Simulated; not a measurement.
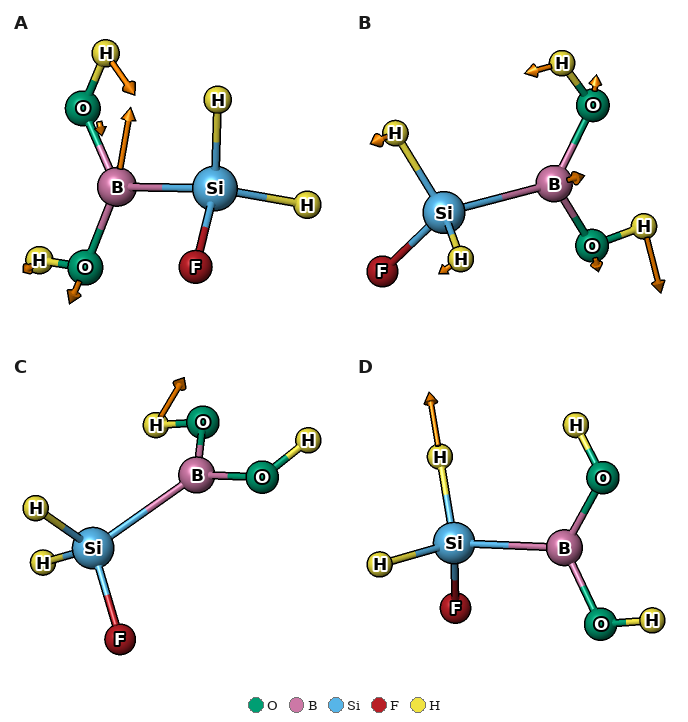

4 normal modes of one molecule or complex, as arrows. Harmonic vibrations computed with RKS PBE0-D4/def2-TZVP at a stationary point of the same level.

### Match the panels to the wavenumbers 575 cm⁻¹, 996 cm⁻¹, 1418 cm⁻¹, 2192 cm⁻¹.

A: 1418 cm⁻¹
B: 575 cm⁻¹
C: 996 cm⁻¹, B–O–H bending
D: 2192 cm⁻¹, Si–H stretching

The PBE0-D4/def2-TZVP vibrational analysis behind this (9 atoms in its input) needed 3.1 min (wall time) on 2 threads of Intel Xeon Platinum 8259CL. The host was shared, and the program was a development build.
